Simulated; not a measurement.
# Electron–phonon scattering in CaAgB in the AlB2 type

Aim: how strongly do electrons couple to phonons in CaAgB in the AlB2 type, and what resistivity does that give?

Method: DFT LDA, scalar-relativistic, plane waves, PAW; PAW set soft_1.

The structure was built from a prototype and need not be the compound's stable phase.

## 1. The starting structure

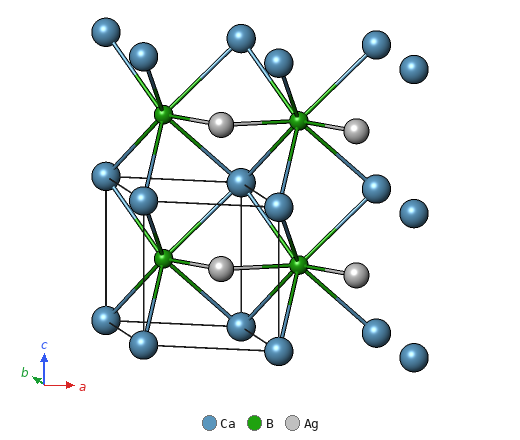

The starting structure, seen slightly off an axis (calcium blue, boron green, silver light grey). 2×1×2 cells are drawn. Bonds to atoms that aren't drawn are left out. Some periodic images of atoms are drawn too.

Coordinates:

```cif
data_structure
_symmetry_space_group_name_H-M 'P-6m2'
_symmetry_Int_Tables_number 187
_cell_length_a 4.2035
_cell_length_b 4.2035
_cell_length_c 4.4137
_cell_angle_alpha 90.000
_cell_angle_beta 90.000
_cell_angle_gamma 120.000
_cell_volume 67.54
loop_
_atom_site_label
_atom_site_type_symbol
_atom_site_symmetry_multiplicity
_atom_site_Wyckoff_symbol
_atom_site_fract_x
_atom_site_fract_y
_atom_site_fract_z
_atom_site_occupancy
Ca1 Ca 1 a 0.00000 0.00000 0.00000 1
B1 B 1 d 0.33333 0.66667 0.50000 1
Ag1 Ag 1 f 0.66667 0.33333 0.50000 1
```

## 2. Rough relaxation

Large forces or a large pressure at the start call for a first relaxation with loose thresholds.

input.yaml reads:

```yaml
crystal:
  lattice:
    - [4.20352, 0.0, 0.0]
    - [-2.10176, 3.64036, 0.0]
    - [0.0, 0.0, 4.4137]
  atoms:
    - { symbol: Ca, position: [0.0, 0.0, 0.0] }
    - { symbol: B, position: [0.33333333, 0.66666667, 0.5] }
    - { symbol: Ag, position: [0.66666667, 0.33333333, 0.5] }
kpoints:
  mp_grid: { grid: [6, 6, 4] }
hamiltonian:
  xc: lda
  pseudopotentials: { kind: paw, paw: { folder: soft_1 }, xc_functional: pbe }
scf:
  occupations: { method: gaussian, width: 0.1 }
output:
  forces: true
  stress: true
  eigenvalues: true
relax:
  adjacent_minimum: "off"
  f_tol: 0.05
  max_steps: 80
  cell: { stress_tol: 0.5 }
```

Run with:

```sh
> dft run input.yaml --threads 4 --pin off --max-ram 12288MiB --backend cpu --events-out ev --progress --plain --runs-dir out
```

Numbers of over 12 decimals in the logs are rounded to 6 here.

Output:

```text
The last accepted step is kept in <dir> (removed where the run ends without a failure and the disk answers)
Engine: dft, aarch64-unknown-linux-gnu
Pseudopotentials: kind: paw
Pseudopotential: Ca, paw, valence charge 10, recommended cutoff 420 eV (normal), soft_1/Ca.paw
Pseudopotential: B, paw, valence charge 3, recommended cutoff 420 eV (normal), soft_1/B.paw
Pseudopotential: Ag, paw, valence charge 19, recommended cutoff 420 eV (normal), soft_1/Ag.paw
Functional definition: SPW92
  exchange = slater_x
  correlation = pw_c
Crystal: 3 atoms, lattice volume = 67.540 Å³
Basis set: ecut = 420 eV, 1293 PW (Γ)
Bands: 20, of which v1, the nominal top of the filled ones, is band 16 counted from 1 (15 counted from 0)
Symmetry: 12 space group operations
Space group: P-6m2 (ITA 187), of the structure as read, at distance tolerance 4.1e-5 Å
k-points: 21 of 144 (time reversal used)
Non-local potential: Ca, projectors of the file, l = 0: 3, l = 1: 2, l = 2: 2
Non-local potential: B, projectors of the file, l = 0: 2, l = 1: 2, l = 2: 1
Non-local potential: Ag, projectors of the file, l = 0: 3, l = 1: 2, l = 2: 2, l = 3: 1
PAW form: soft (Blöchl's): semilocal exchange-correlation on the pseudo side does not see the compensation charge
PAW frozen core: Ca, regenerated for the run's functional, and the local potential with it (the file was generated under x = pbe(κ = 0.804, μ = 0.219515), c = pbe(β = 0.066725))
PAW frozen core: B, regenerated for the run's functional, and the local potential with it (the file was generated under x = pbe(κ = 0.804, μ = 0.219515), c = pbe(β = 0.066725))
PAW frozen core: Ag, regenerated for the run's functional, and the local potential with it (the file was generated under x = pbe(κ = 0.804, μ = 0.219515), c = pbe(β = 0.066725))
PAW one-centre angular grid: Ca, 110 points (default); XC on 64 Gauss nodes
PAW one-centre angular grid: B, 110 points (default); XC on 64 Gauss nodes
PAW one-centre angular grid: Ag, 590 points (default); XC on 64 Gauss nodes
Initial density: superposition of atomic densities (chi_scale 0.1, normalization cell, long waves kept (reshape's long-wave potential 0.00 eV rms))
Initial wavefunctions: pseudopotential atomic-orbital guess
Functional: x = slater, c = lda
SCF iter   1: F=—  HF=-9383.654117 eV  |F-HF|=—  |Δ(HF+E_count)|=         —  Δρ=1.82e-1  dr2=3.41e1  ethr=3.10e-3  ⟨swp⟩=6.2  Hψ=2212  notcnv=0
preconditioner: auto → Kerker (q_TF=auto, 2.409 Å⁻¹)  [metal: Δε(μ)=0.012 eV  Ē_g=4.015 eV  σ=0.100 eV  W_gap=0.07  n_scr=20 (ndim 8)  ℏωp=18.1 eV  f_vac=0.000  D(μ)=3.82/eV (n_scr^D=28)]
SCF iter   2: F=—  HF=-9380.124660 eV  |F-HF|=—  |Δ(HF+E_count)|=    3.53e0  Δρ=6.53e-2  dr2=5.41e0  ethr=3.10e-3  ⟨swp⟩=2.9  Hψ=1066  notcnv=0  defer=3
preconditioner: auto → Resta (q_TF=auto, 2.409 Å⁻¹)  ε∞=13.3  [insulator: Δε(μ)=0.194 eV  Ē_g=5.150 eV  σ=0.100 eV  W_gap=0.77  n_scr=20 (ndim 8)  ℏωp=18.1 eV  f_vac=0.000  D(μ)=1.57/eV (n_scr^D=8)  ε∞_Penn≈13.3]
SCF iter   3: F=—  HF=-9379.284295 eV  |F-HF|=—  |Δ(HF+E_count)|=   8.40e-1  Δρ=2.33e-2  dr2=8.68e-1  ethr=3.10e-3  ⟨swp⟩=2.2  Hψ=797  notcnv=0  defer=3
SCF iter   4: F=—  HF=-9379.074938 eV  |F-HF|=—  |Δ(HF+E_count)|=   2.09e-1  Δρ=5.34e-3  dr2=4.71e-2  ethr=2.71e-3  ⟨swp⟩=2.2  Hψ=665  notcnv=0  defer=4
SCF iter   5: F=—  HF=-9379.064500 eV  |F-HF|=—  |Δ(HF+E_count)|=   1.04e-2  Δρ=1.51e-3  dr2=1.86e-3  ethr=1.47e-4  ⟨swp⟩=2.0  Hψ=608  notcnv=0  defer=4
SCF iter   6: F=—  HF=-9379.064189 eV  |F-HF|=—  |Δ(HF+E_count)|=   3.11e-4  Δρ=3.35e-4  dr2=9.95e-5  ethr=5.80e-6  ⟨swp⟩=2.3  Hψ=735  notcnv=0  defer=4
SCF iter   7: F=—  HF=-9379.064181 eV  |F-HF|=—  |Δ(HF+E_count)|=   8.33e-6  Δρ=7.37e-5  dr2=4.84e-6  ethr=3.11e-7  ⟨swp⟩=2.1  Hψ=590  notcnv=0  defer=4
SCF iter   8: F=—  HF=-9379.064180 eV  |F-HF|=—  |Δ(HF+E_count)|=   4.65e-7  Δρ=1.47e-5  dr2=1.02e-7  ethr=1.51e-8  ⟨swp⟩=2.0  Hψ=645  notcnv=0  defer=4
SCF iter   9: F=-9379.064180 eV  HF=-9379.064180 eV  |F-HF|=9.39e-10  |Δ(HF+E_count)|=   1.46e-8  Δρ=2.42e-6  dr2=5.53e-9  ethr=3.13e-10  ⟨swp⟩=6.7  Hψ=1974  notcnv=0
SCF 1 converged in 9 iterations: F = -9379.064180 eV  dr2 = 5.53e-9
  greatest PAW one-centre occupation: 1.001 electrons in one spin orbital (limit 2), on the Ag atom at site 2 (counted from 0), in its partial waves of l = 0
relax step   1: F+E_penalty+E_count = -9379.06418049 eV  Δ(F+E_penalty+E_count) = +0.000e0 eV  max|allowed force component| = 8.018e-17 eV/Å  Δτ_max = 0.0000 Å  P = -13.249 GPa  Ω = 67.540 Å³  (9 SCF iters, dr2 threshold 1.00e-7 eV, accepted)
Crystal: 3 atoms, lattice volume = 58.728 Å³
Basis set: ecut = 420 eV, 1143 PW (Γ)
Initial density: handed on by an earlier stage of this run
Initial wavefunctions: those handed on with the density
iter 1 solved again at ethr=2.15e-3 eV; its pass at ethr=3.10e-3 eV (dr2=6.88e-1 eV) is discarded
SCF iter   1: F=—  HF=-9379.869586 eV  |F-HF|=—  |Δ(HF+E_count)|=         —  Δρ=2.68e-2  dr2=7.00e-1  ethr=2.15e-3  ⟨swp⟩=1.0  Hψ=2406  notcnv=0
preconditioner: auto → Resta (q_TF=auto, 2.466 Å⁻¹)  ε∞=4.9  [insulator: Δε(μ)=0.185 eV  Ē_g=11.505 eV  σ=0.100 eV  W_gap=0.73  n_scr=20 (ndim 8)  ℏωp=22.7 eV  f_vac=0.000  D(μ)=1.57/eV (n_scr^D=8)  ε∞_Penn≈4.9]
SCF iter   2: F=—  HF=-9379.722715 eV  |F-HF|=—  |Δ(HF+E_count)|=   1.47e-1  Δρ=1.18e-2  dr2=4.53e-2  ethr=2.15e-3  ⟨swp⟩=2.0  Hψ=671  notcnv=0
preconditioner: auto → Kerker (q_TF=auto, 2.466 Å⁻¹)  [metal: Δε(μ)=0.041 eV  Ē_g=11.829 eV  σ=0.100 eV  W_gap=0.22  n_scr=20 (ndim 8)  ℏωp=22.7 eV  f_vac=0.000  D(μ)=2.30/eV (n_scr^D=20)]
SCF iter   3: F=—  HF=-9379.712026 eV  |F-HF|=—  |Δ(HF+E_count)|=   1.07e-2  Δρ=4.05e-3  dr2=1.18e-2  ethr=1.42e-4  ⟨swp⟩=2.0  Hψ=916  notcnv=0  defer=1
SCF iter   4: F=—  HF=-9379.708140 eV  |F-HF|=—  |Δ(HF+E_count)|=   3.89e-3  Δρ=9.83e-4  dr2=9.08e-4  ethr=3.69e-5  ⟨swp⟩=2.5  Hψ=673  notcnv=0  defer=1
SCF iter   5: F=—  HF=-9379.707807 eV  |F-HF|=—  |Δ(HF+E_count)|=   3.33e-4  Δρ=2.16e-4  dr2=4.10e-5  ethr=2.84e-6  ⟨swp⟩=2.7  Hψ=711  notcnv=0  defer=1
SCF iter   6: F=—  HF=-9379.707804 eV  |F-HF|=—  |Δ(HF+E_count)|=   3.06e-6  Δρ=3.85e-5  dr2=1.13e-6  ethr=1.28e-7  ⟨swp⟩=2.3  Hψ=527  notcnv=0  defer=1
SCF iter   7: F=-9379.707803 eV  HF=-9379.707803 eV  |F-HF|=6.04e-8  |Δ(HF+E_count)|=   1.19e-7  Δρ=1.00e-5  dr2=1.01e-7  ethr=9.37e-10  ⟨swp⟩=6.5  Hψ=1854  notcnv=0
SCF 2 converged in 7 iterations: F = -9379.707803 eV  dr2 = 1.01e-7
relax step   2: F+E_penalty+E_count = -9379.70780342 eV  Δ(F+E_penalty+E_count) = -6.436e-1 eV  max|allowed force component| = 1.095e-16 eV/Å  Δτ_max = 0.0000 Å  P = -8.845 GPa  Ω = 58.728 Å³  energy of the carried Pulay correction = +1.760e-3 eV  (7 SCF iters, dr2 threshold 3.00e-7 eV, accepted)
Crystal: 3 atoms, lattice volume = 51.674 Å³
Basis set: ecut = 420 eV, 1009 PW (Γ)
iter 1 solved again at ethr=1.98e-3 eV; its pass at ethr=3.10e-3 eV (dr2=6.35e-1 eV) is discarded
SCF iter   1: F=—  HF=-9380.098383 eV  |F-HF|=—  |Δ(HF+E_count)|=         —  Δρ=2.83e-2  dr2=6.44e-1  ethr=1.98e-3  ⟨swp⟩=1.0  Hψ=2406  notcnv=0
preconditioner: auto → Kerker (q_TF=auto, 2.519 Å⁻¹)  [metal: Δε(μ)=0.059 eV  Ē_g=11.940 eV  σ=0.100 eV  W_gap=0.32  n_scr=20 (ndim 8)  ℏωp=24.2 eV  f_vac=0.000  D(μ)=2.24/eV (n_scr^D=20)]
SCF iter   2: F=—  HF=-9379.957564 eV  |F-HF|=—  |Δ(HF+E_count)|=   1.41e-1  Δρ=8.81e-3  dr2=3.72e-2  ethr=1.98e-3  ⟨swp⟩=2.0  Hψ=658  notcnv=0
preconditioner: auto → Resta (q_TF=auto, 2.519 Å⁻¹)  ε∞=5.0  [insulator: Δε(μ)=0.101 eV  Ē_g=12.162 eV  σ=0.100 eV  W_gap=0.51  n_scr=20 (ndim 8)  ℏωp=24.2 eV  f_vac=0.000  D(μ)=1.86/eV (n_scr^D=20)  ε∞_Penn≈5.0]
SCF iter   3: F=—  HF=-9379.946611 eV  |F-HF|=—  |Δ(HF+E_count)|=   1.10e-2  Δρ=4.09e-3  dr2=9.04e-3  ethr=1.16e-4  ⟨swp⟩=2.0  Hψ=855  notcnv=0
SCF iter   4: F=—  HF=-9379.944110 eV  |F-HF|=—  |Δ(HF+E_count)|=   2.50e-3  Δρ=8.82e-4  dr2=2.91e-4  ethr=2.82e-5  ⟨swp⟩=2.4  Hψ=636  notcnv=0  defer=2
SCF iter   5: F=—  HF=-9379.944057 eV  |F-HF|=—  |Δ(HF+E_count)|=   5.26e-5  Δρ=1.23e-4  dr2=9.87e-6  ethr=9.10e-7  ⟨swp⟩=2.3  Hψ=718  notcnv=0  defer=2
SCF iter   6: F=—  HF=-9379.944056 eV  |F-HF|=—  |Δ(HF+E_count)|=   1.49e-6  Δρ=4.48e-5  dr2=1.04e-6  ethr=3.08e-8  ⟨swp⟩=2.0  Hψ=580  notcnv=0  defer=2
SCF iter   7: F=-9379.944056 eV  HF=-9379.944056 eV  |F-HF|=5.28e-8  |Δ(HF+E_count)|=   7.80e-8  Δρ=1.10e-5  dr2=7.93e-8  ethr=9.37e-10  ⟨swp⟩=6.0  Hψ=1753  notcnv=0
SCF 3 converged in 7 iterations: F = -9379.944056 eV  dr2 = 7.93e-8
relax step   3: F+E_penalty+E_count = -9379.94405566 eV  Δ(F+E_penalty+E_count) = -2.363e-1 eV  max|allowed force component| = 1.542e-16 eV/Å  Δτ_max = 0.0000 Å  P = +0.324 GPa  Ω = 51.674 Å³  energy of the carried Pulay correction = +3.361e-3 eV  (7 SCF iters, dr2 threshold 3.00e-7 eV, accepted)
Initial wavefunctions: pseudopotential atomic-orbital guess (no wavefunctions were taken with the density)
iter 1 solved again at ethr=1.21e-6 eV; its pass at ethr=3.10e-3 eV (dr2=3.86e-4 eV) is discarded
SCF iter   1: F=—  HF=-9379.941641 eV  |F-HF|=—  |Δ(HF+E_count)|=         —  Δρ=2.66e-4  dr2=4.77e-6  ethr=1.21e-6  ⟨swp⟩=2.8  Hψ=2973  notcnv=0
preconditioner: auto → Kerker (q_TF=auto, 2.519 Å⁻¹)  [metal: Δε(μ)=0.099 eV  Ē_g=12.240 eV  σ=0.100 eV  W_gap=0.49  n_scr=20 (ndim 8)  ℏωp=24.2 eV  f_vac=0.000  D(μ)=1.79/eV (n_scr^D=20)]
SCF iter   2: F=—  HF=-9379.941639 eV  |F-HF|=—  |Δ(HF+E_count)|=   1.27e-6  Δρ=1.36e-4  dr2=1.35e-6  ethr=1.49e-8  ⟨swp⟩=2.1  Hψ=704  notcnv=0
SCF iter   3: F=—  HF=-9379.941635 eV  |F-HF|=—  |Δ(HF+E_count)|=   4.65e-6  Δρ=3.06e-5  dr2=1.17e-7  ethr=4.22e-9  ⟨swp⟩=2.3  Hψ=584  notcnv=0
SCF iter   4: F=—  HF=-9379.941635 eV  |F-HF|=—  |Δ(HF+E_count)|=   2.41e-8  Δρ=2.89e-6  dr2=3.40e-9  ethr=3.66e-10  ⟨swp⟩=2.0  Hψ=696  notcnv=0
SCF iter   5: F=-9379.941635 eV  HF=-9379.941635 eV  |F-HF|=1.16e-10  |Δ(HF+E_count)|=  1.09e-10  Δρ=6.05e-7  dr2=2.54e-10  ethr=9.37e-12  ⟨swp⟩=4.0  Hψ=1300  notcnv=0
SCF 4 converged in 5 iterations: F = -9379.941635 eV  dr2 = 2.54e-10
relax step   4: F+E_penalty+E_count = -9379.94163481 eV  Δ(F+E_penalty+E_count) = +2.421e-3 eV  max|allowed force component| = 1.056e-16 eV/Å  Δτ_max = 0.0000 Å  P = +0.303 GPa  Ω = 51.674 Å³  stress off target by 3.80e-1 GPa  SCF on the basis re-selected at this cell (its energy is not comparable with the rows above)  (5 SCF iters)
basis re-selected at this cell: Δ(F+E_penalty+E_count) = +2.421e-3 eV, ΔP = -0.022 GPa vs the last step (what re-selecting the basis moved, of the pressure what is left beyond the Pulay correction that the steps carried, after the strain that the cell walked since its last selection, with what the two solves' SCF thresholds leave and, on support functions, any second-order correction that the steps lacked; it is no measure of the basis error at this ecutwfc). The dense FFT grid was sized anew with the basis: this SCF ran on 27×27×30 points, the steps before it on 30×30×30, so part of this shift can come from that change (see relax.cell in the input reference). [rest of the remark cut]
SCF converged after 5 iterations
Free energy (F): -9379.941635 eV
Harris-Foulkes:  -9379.941635 eV  (|F-HF|=1.16e-10)
Internal energy: -9379.932690 eV  (E = F + TS)
E sigma→0 (E₀):  -9379.937163 eV
Entropy (-TS):   -0.008944 eV (-2.981 meV/atom)
Fermi energy:    11.070484 eV
--- Per-component energies (eV) ---
  E_band       = -457.155126
  E_kinetic    = 765.962418
  E_local      = -3586.447362  (includes V_loc(G=0)·N_el)
  E_nonlocal   = 140.340828
  E_hartree    = 1597.867210
  E_xc         = -316.983994
  E_vxc        = -397.632757  (∫ρ·V_xc dr)
  E_paw        = -4716.333176  (= ΣΔE_a)
  E_vpaw       = -575.113425  (= ΣTr[D̂ρ^β])
  E_aug_tail   = 0.000363  (compensation charges beyond the density's cutoff)
  E_ewald      = -3265.392787
  E_core_change = 1.053808  (= ΣΔE_core)
  E_smearing   = -0.008944  (= −TS)
  E_closure    = -0.000000  (closes the sum)
  Σ components = -9379.941635   (vs F -9379.941635, Δ=0.00e0)
--- Forces (eV/Å), atoms counted from 1 ---
  atom   1  Ca    -0.00000000     0.00000000    -0.00000000
  atom   2  B     -0.00000000     0.00000000    -0.00000000
  atom   3  Ag     0.00000000    -0.00000000     0.00000000
  max |Σ_I F_I| component: 1.57e-16 eV/Å
--- Stress (GPa, compression-positive) ---
        0.379715       0.000000       0.000000
        0.000000       0.379715       0.000000
        0.000000       0.000000       0.148142
  P = ⅓ Tr σ = 0.3025 GPa (3.025 kbar)
--- Band table (eV; the first three rows and the last of 21) ---
  k-point 0: bands = [... 12 lower, 5.7424, 5.7424, 10.7595, 12.8457, 12.8853, 12.8853, 15.3477, 15.7273]
  k-point 1: bands = [... 12 lower, 5.7089, 5.7089, 9.0124, 13.3522, 13.3522, 13.9338, 15.1704, 15.1704]
  k-point 2: bands = [... 12 lower, 5.6707, 6.4098, 7.3048, 14.3826, 14.3826, 14.6338, 14.7193, 14.7193]
  k-point 20: bands = [... 12 lower, 5.5022, 7.7099, 7.7300, 9.2460, 10.8476, 11.5523, 16.1271, 16.4230]
--- Relaxed structure (3 steps of the walk, 3 accepted, 1 SCFs on fresh bases) ---
  F+E_penalty+E_count = -9379.94163481 eV   max|allowed force component| = 1.056e-16 eV/Å   (the final SCF, on the basis selected at the relaxed cell)
  cell:  # Å, volume = 51.6740 Å³
    - [3.790251, 0.0, 0.0]
    - [-1.895126, 3.282454, 0.0]
    - [0.0, 0.0, 4.153417]
  atoms:
    - { symbol: Ca, position: [0, 0, 0.0] }
    - { symbol: B, position: [0.333333, 0.666667, 0.5] }
    - { symbol: Ag, position: [0.666667, 0.333333, 0.5] }
```

Wall time 3 s (4 threads of Arm Neoverse V2, shared host); peak memory 0.36 GiB.

The steps of the relaxation:

```tsv
step	energy less that of the first step (eV)	largest force component (eV/Å)	pressure (GPa)	volume (Å³)
1	0.0000	0.0000	-13.25	67.54
2	-0.6436	0.0000	-8.85	58.73
3	-0.8799	0.0000	0.32	51.67
4*	-0.8775	0.0000	0.30	51.67
```

Relaxation steps marked * repeat the geometry before them on a plane-wave basis chosen anew for their cell, so energy and pressure can jump there.

The run keeps the 12 symmetry operations that it works with, so distortions that break them were not tested.

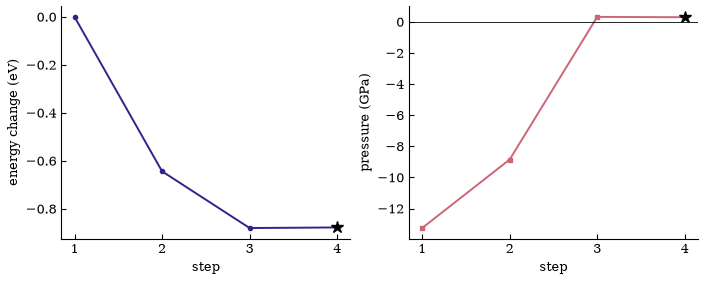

Energy and pressure along the relaxation. Stars mark steps on a basis chosen anew.

```tsv
conventional cell, symmetrised	before	after	change
a (Å)	4.204	3.790	-9.8 %
b (Å)	4.204	3.790	-9.8 %
c (Å)	4.414	4.153	-5.9 %
volume (Å³/atom)	22.51	17.22	-23.5 %
```

Final coordinates:

```xyz
3
Lattice="3.7903 0.0000 0.0000 -1.8951 3.2825 0.0000 0.0000 0.0000 4.1534" Properties=species:S:1:pos:R:3 pbc="T T T"
Ca    0.0000    0.0000    0.0000
B     0.0000    2.1883    2.0767
Ag    1.8951    1.0942    2.0767
```

This step gave:

* pressure: 0.3025 GPa
* volume per atom: 17.22 Å³/atom
* metallic on mesh: yes
* gap on the k-mesh: 0 eV

The largest force is now zero by symmetry and the largest stress component 0.38 GPa.

## 3. Relaxation

Lattice constant and positions set the bands and the force constants, so the cell is relaxed first.

input.yaml, the sections that differ from step 2:

```yaml
crystal:
  lattice:
    - [3.790251042, 0.0, 0.0]
    - [-1.895125521, 3.2824536891, 0.0]
    - [0.0, 0.0, 4.1534166295]
  atoms:
    - { symbol: Ca, position: [0.0, 0.0, 0.0] }
    - { symbol: B, position: [0.3333333333, 0.6666666667, 0.5] }
    - { symbol: Ag, position: [0.6666666667, 0.3333333333, 0.5] }
kpoints:
  mp_grid: { grid: [9, 9, 8] }
relax:
  adjacent_minimum: "off"
  f_tol: 0.005
  max_steps: 80
  cell: { stress_tol: 0.05 }
# hamiltonian, scf, output: as in step 2
```

Output:

```text
[the first part of the log is left out]
  E_paw        = -4716.350323  (= ΣΔE_a)
  E_vpaw       = -575.120048  (= ΣTr[D̂ρ^β])
  E_aug_tail   = 0.000365  (compensation charges beyond the density's cutoff)
  E_ewald      = -3273.351107
  E_core_change = 1.053808  (= ΣΔE_core)
  E_smearing   = -0.004830  (= −TS)
  E_closure    = 0.000000  (closes the sum)
  Σ components = -9379.923461   (vs F -9379.923461, Δ=0.00e0)
[...]
--- Stress (GPa, compression-positive) ---
        0.005088       0.000000       0.000000
        0.000000       0.005088       0.000000
        0.000000       0.000000       0.024365
  P = ⅓ Tr σ = 0.0115 GPa (0.115 kbar)
--- Band table (eV; the first three rows and the last of 60) ---
[...]
--- Relaxed structure (4 steps of the walk, 4 accepted, 1 SCFs on fresh bases) ---
[...]
cell:  # Å, volume = 51.5087 Å³
    - [3.828915, 0.0, 0.0]
    - [-1.914458, 3.315938, 0.0]
    - [0.0, 0.0, 4.056940]
  atoms:
    - { symbol: Ca, position: [0, 0, 0.0] }
    - { symbol: B, position: [0.333333, 0.666667, 0.5] }
    - { symbol: Ag, position: [0.666667, 0.333333, 0.5] }
```

It took 7.3 s on 4 threads; peak memory 0.41 GiB.

Relaxation path:

```tsv
step	energy less that of the first step (eV)	largest force component (eV/Å)	pressure (GPa)	volume (Å³)
1	0.0000	0.0000	0.36	51.67
2	-0.0037	0.0000	0.39	51.49
3	-0.0047	0.0000	-0.55	51.88
4	-0.0054	0.0000	0.01	51.51
5	-0.0055	0.0000	0.01	51.51
```

The log counts 1 steps on a newly chosen plane-wave basis, not all of them marked here; energy and pressure can jump at such steps.

```tsv
conventional cell, symmetrised	before	after	change
a (Å)	3.790	3.829	+1.0 %
b (Å)	3.790	3.829	+1.0 %
c (Å)	4.153	4.057	-2.3 %
volume (Å³/atom)	17.22	17.17	-0.3 %
```

The relaxed structure:

```
Ca B Ag
1.0
     3.82892    0.00000    0.00000
    -1.91446    3.31594    0.00000
     0.00000    0.00000    4.05694
Ca B Ag
1 1 1
Cartesian
  0.0000 0.0000 0.0000
  0.0000 2.2106 2.0285
  1.9145 1.1053 2.0285
```

Numbers from this step:

```
pressure        : 0.01151 GPa
volume per atom : 17.17 Å³/atom
```

The largest force is now zero by symmetry and the largest stress component 0.024 GPa.

## 4. Relaxing tightly for phonons

No force is left; the cell is relaxed once more with another smearing and tight thresholds.

input.yaml, the sections that differ from step 3:

```yaml
crystal:
  lattice:
    - [3.8289150513, 0.0, 0.0]
    - [-1.9144575256, 3.3159377033, 0.0]
    - [0.0, 0.0, 4.0569400648]
  atoms:
    - { symbol: Ca, position: [0.0, 0.0, 0.0] }
    - { symbol: B, position: [0.3333333333, 0.6666666667, 0.5] }
    - { symbol: Ag, position: [0.6666666667, 0.3333333333, 0.5] }
scf:
  occupations: { method: methfessel_paxton, width: 0.2 }
relax:
  adjacent_minimum: "off"
  f_tol: 0.001
  max_steps: 60
  cell: { stress_tol: 0.01 }
# kpoints, hamiltonian, output: as in step 3
```

Output:

```text
[the first part of the log is left out]
  E_paw        = -4716.349173  (= ΣΔE_a)
  E_vpaw       = -575.118668  (= ΣTr[D̂ρ^β])
  E_aug_tail   = 0.000365  (compensation charges beyond the density's cutoff)
  E_ewald      = -3272.929112
  E_core_change = 1.053808  (= ΣΔE_core)
  E_smearing   = 0.008067  (= −TS)
  E_closure    = -0.000000  (closes the sum)
  Σ components = -9379.918446   (vs F -9379.918446, Δ=0.00e0)
[...]
--- Stress (GPa, compression-positive) ---
       -0.001826       0.000000       0.000000
        0.000000      -0.001826       0.000000
        0.000000       0.000000       0.002546
  P = ⅓ Tr σ = -0.0004 GPa (-0.004 kbar)
--- Band table (eV; the first three rows and the last of 60) ---
[...]
--- Relaxed structure (4 steps of the walk, 3 accepted, 1 SCFs on fresh bases) ---
[...]
cell:  # Å, volume = 51.5224 Å³
    - [3.827880, -2.8859744175446884e-11, 0.0]
    - [-1.913940, 3.315041, 0.0]
    - [0.0, 0.0, 4.060211]
  atoms:
    - { symbol: Ca, position: [0, 0, 0.0] }
    - { symbol: B, position: [0.333333, 0.666667, 0.5] }
    - { symbol: Ag, position: [0.666667, 0.333333, 0.5] }
```

Elapsed: 7.2 s, on 4 threads; peak memory 0.41 GiB; 27 s of CPU time.

Little changed from the start: no atom moved by 0.005 Å and no cell edge by 0.1 %.

This step gave:

```yaml
pressure: -3.69e-4 GPa
```

The largest force is now zero by symmetry and the largest stress component 0.0025 GPa, small enough for phonons.

[end of part 1 of 4]

[Logs are printed without paths, hosts, clocks, repeated set-up lines and the standing remarks that a program may print on its own settings, such as how far it seeks lower states.]

[Hosts, paths, dates, database ids (printed as entryN), source tags and the programs' standing remarks are cut or masked in the printed files.]
